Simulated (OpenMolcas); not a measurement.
**A workflow on BF (SMILES [B]F)**

Wanted: the energy (singlet BF, HF/ANO-S-MB), then the energy (singlet BF, CASSCF(4,5)/ANO-S-VTZP), then the energy (singlet BF, CASPT2(4,5)/ANO-S-VTZP), then the energy (singlet BF, CASPT2(4,5)/ANO-S-VTZP) of BF. 

The calculation is run with OpenMolcas 26.06.

## (1) The structure to begin with

BF has 2 atoms, charge 0, and is taken as a singlet. SMILES: `[B]F`. The coordinates come from a PBE0-D4/def2-TZVP relaxation.

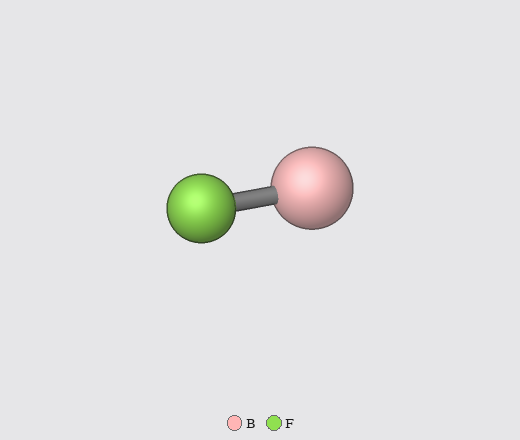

The structure, seen from a chosen angle (boron pink, fluorine green).

## (2) The energy at HF/ANO-S-MB (run 1)

step1.inp

```
&GATEWAY
  Coord
  2
  bohr
  B      0.00000000     0.00000000    -0.01766894
  F      0.00000000     0.00000000     2.36922523
  Basis
  ANO-S-MB
  Group
  NoSym

&SEWARD

&SCF
  PrOrbitals
  0
```

Command:

```
$ export MOLCAS_MEM=1860
$ pymolcas step1.inp > step1.log
```

Standard output:

```text
--- Start Module: gateway ---
[...]
--- Stop Module: gateway /rc=_RC_ALL_IS_WELL_ ---
--- Start Module: seward ---
[...]
      Basis functions           10
--- Stop Module: seward /rc=_RC_ALL_IS_WELL_ ---
--- Start Module: scf ---
[...]
       Convergence after   8 Iterations
[...]
::    Total SCF energy                               -123.9928067637
[...]
      Total spin, S                                     0.0000000000
[...]
      Total electronic charge=   14.000000
      Total            charge=   -0.000000
[...]
      Dipole Moment (debye):
      Origin of the operator (angstrom)=    0.0000    0.0000    0.7903
                   X=  6.0019E-16               Y=  1.0858E-15               Z=  6.7320E-01           Total=  6.7320E-01
      Quadrupole Moment (debye*angstrom):
[...]
--- Stop Module: scf /rc=_RC_ALL_IS_WELL_ ---
[...]
```

Run time: 1.7 s. Hardware: 1 thread of Arm Neoverse V1, shared host; peak memory 0.37 GiB.

## (3) The energy at CASSCF(4,5)/ANO-S-VTZP (RICD fitting) (run 2)

step2.input

```
&GATEWAY
Coord
2
bohr
B      0.00000000     0.00000000    -0.01766894
F      0.00000000     0.00000000     2.36922523
Basis
ANO-S-MB
Group
NoSym
&SEWARD
&RASSCF
FileOrb
$CurrDir/step1.ScfOrb
Spin
1
Nactel
4 0 0
Inactive
5
Ras2
5
OrbListing
Nothing
>>> COPY $Project.RunFile RUNFIL1
>>> COPY $Project.RasOrb INPORB
&GATEWAY
Coord
2
bohr
B      0.00000000     0.00000000    -0.01766894
F      0.00000000     0.00000000     2.36922523
Basis
ANO-S-VTZP
Group
NoSym
RICD
&SEWARD
>>> COPY $Project.RunFile RUNFIL2
&EXPBAS
&RASSCF
FileOrb
$Project.ExpOrb
Spin
1
Nactel
4 0 0
Inactive
5
Ras2
5
OrbListing
Nothing
OrbAppear
Compact
```

Command:

```
$ export MOLCAS_MEM=1860
$ pymolcas step2.input > step2.log
```

Standard output:

```text
--- Start Module: gateway ---
[...]
--- Stop Module: gateway /rc=_RC_ALL_IS_WELL_ ---
[...]
      Basis functions           10
[...]
      Number of active orbitals                  5
[...]
      Spin quantum number                      0.0
[...]
      Active orbitals                            5
[...]
      Number of CSFs                            50
[...]
      Number of root(s) required                 1
[...]
      Convergence after  9 iterations
[...]
      printout of CI-coefficients larger than  0.05 for root  1
      energy=    -124.019830
      conf/sym  11111     Coeff  Weight
             1  22000  -0.97830 0.95707
             8  20200   0.12896 0.01663
            10  20020   0.13734 0.01886
            20  02200   0.05132 0.00263
            27  uud0d   0.05281 0.00279
      Natural orbitals and occupation numbers for root  1
      sym 1:   1.990469   1.923099   0.042413   0.038235   0.005784
      ************************************************************************************************************************
      *                                                    Final results                                                     *
[...]
::    RASSCF root number  1 Total energy:   -124.01983013
[...]
      Basis functions           46
[...]
      Convergence after 14 iterations
[...]
      Natural orbitals and occupation numbers for root  1
      sym 1:   1.998467   1.881296   0.054943   0.053819   0.011475
      ************************************************************************************************************************
      *                                                    Final results                                                     *
[...]
::    RASSCF root number  1 Total energy:   -124.18839502
[...]
      Total electronic charge=   14.000000
      Total            charge=   -0.000000
[...]
```

Run time: 4.2 s. Hardware: 1 thread of Arm Neoverse V1, shared host; peak memory 0.37 GiB.

Run 3 isn't shown in full; the table further down has it.

## (4) The distorted shape: the energy at CASPT2(4,5)/ANO-S-VTZP (RICD fitting, ipea shift 0.25 Eh, pt2 variant SS) (run 4)

step4.inp

```
>>> EXPORT MOLCAS_PRINT=2
&GATEWAY
COORD
2
angstrom
B        0.000000       0.000000      -1.903960
F        0.000000       0.000000       1.253740
BASIS
ANO-S-VTZP
GROUP
NoSym
RICD
&SEWARD
&RASSCF
FILEORB
$CurrDir/step2.RasOrb
SPIN
1
NACTEL
4 0 0
INACTIVE
5
RAS2
5
ORBLISTING
Nothing
ORBAPPEAR
Compact
&CASPT2
IMAGINARY
0.2
```

Command:

```
$ export MOLCAS_MEM=1860
$ pymolcas step4.inp > step4.log
```

Standard output:

```text
--- Start Module: gateway ---
[...]
--- Stop Module: gateway /rc=_RC_ALL_IS_WELL_ ---
[...]
      Basis functions           46
[...]
--- Start Module: rasscf ---
[...]
      Number of active orbitals                  5
[...]
      Spin quantum number                      0.0
[...]
      Active orbitals                            5
[...]
      Number of CSFs                            50
[...]
      Number of root(s) required                 1
[...]
      Convergence after 19 iterations
[...]
      printout of CI-coefficients larger than  0.05 for root  1
      energy=    -123.921586
      conf/sym  11111     Coeff  Weight
             1  22000  -0.95852 0.91876
             8  20200   0.17114 0.02929
            10  20020   0.17115 0.02929
            13  20002   0.15051 0.02265
      Natural orbitals and occupation numbers for root  1
      sym 1:   1.999991   1.837523   0.058585   0.058584   0.045317
      ************************************************************************************************************************
      *                                                    Final results                                                     *
[...]
::    RASSCF root number  1 Total energy:   -123.92158642
[...]
      Total electronic charge=   14.000000
      Total            charge=   -0.000000
[...]
      Dipole Moment (debye):
      Origin of the operator (angstrom)=    0.0000    0.0000    0.0952
                   X= -3.7152E-06               Y=  3.5329E-07               Z= -1.2909E+01           Total=  1.2909E+01
      Quadrupole Moment (debye*angstrom):
[...]
--- Stop Module: rasscf /rc=_RC_ALL_IS_WELL_ ---
[...]
--- Start Module: caspt2 ---
[...]
      E2 (Variational):          -0.2734761651
      Total energy:            -124.1950625818
[...]
      Reference weight:           0.93178
[...]
::    CASPT2 Root  1     Total energy:   -124.19506258
[...]
```

It took 3.3 s on 1 thread of Arm Neoverse V1, shared host; peak memory 0.083 GiB.

## (5) The series

```
run                                                                      level  integral approximation      active rule       partner  energy (Eh)  dipole moment (D) of the reference  wall time
  1                                                                HF/ANO-S-MB                    none                –          base  -123.992807                                0.67      1.7 s
  2                                      CASSCF(4,5)/ANO-S-VTZP (RICD fitting)                    RICD  frontier window          base  -124.188395                                0.61      4.2 s
  3  CASPT2(4,5)/ANO-S-VTZP (RICD fitting, ipea shift 0.25 Eh, pt2 variant SS)                    RICD  frontier window          base  -124.449532                                0.61      2.2 s
  4  CASPT2(4,5)/ANO-S-VTZP (RICD fitting, ipea shift 0.25 Eh, pt2 variant SS)                    RICD  frontier window  B1–F2 3.16 Å            –                                   –      3.3 s
```

## (6) Results

| quantity | value |
| --- | --- |
| run 3, CASPT2(4,5)/ANO-S-VTZP: total energy | -124.44953 Eh |
| run 3, CASPT2(4,5)/ANO-S-VTZP: dipole moment (CASSCF density) | 0.61 D |

What this shows: In run 1 the basis is minimal, so the values are rough. All runs together took 11 s, the longest 4.2 s. 1 of the 4 runs ended normally but are set aside, since settings or state are in doubt.
